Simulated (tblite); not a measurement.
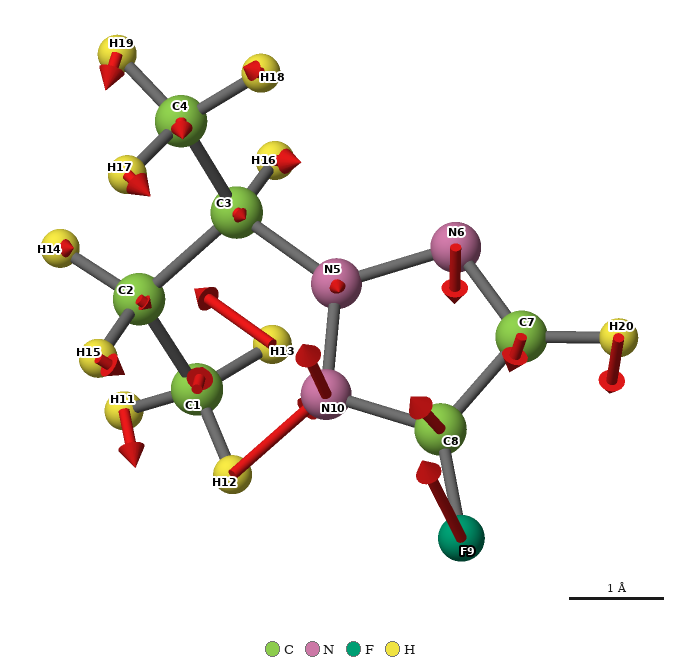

This is a relaxation of C$_{6}$H$_{10}$FN$_{3}$. The starting structure is drawn; red arrows show the displacements, magnified 2 times. The two geometries are superimposed by the best rigid fit.

A ball-and-stick model, seen at a tilt.

Computed with GFN2-xTB geometry optimisation, gas phase in tblite. 

Describe the change and its energy.

Answer. After 107 geometry steps the energy has fallen by 15.2 kcal/mol. The largest moves after the best rigid fit, 0.72 Å, are those of F9 and H12. By element the largest moves are F 0.72 Å, H 0.72 Å, N 0.50 Å, C 0.36 Å. Some distances before and after: C2–H15 1.137 → 1.091 Å, C8–N10 1.365 → 1.323 Å, N5–N6 1.341 → 1.305 Å, C1–H11 1.121 → 1.087 Å. Bond angles that change, for instance: C8–C7–H20 124.1° → 130.7°, N6–N5–N10 108.7° → 115.2°, N6–C7–H20 128.1° → 122.8°. Among other motions, torsion angles change about C1–C2 by about 30°, C3–N5 by about 30°. Cost: 0.65 s on 1 thread of Arm Neoverse V2, with other jobs on the host.
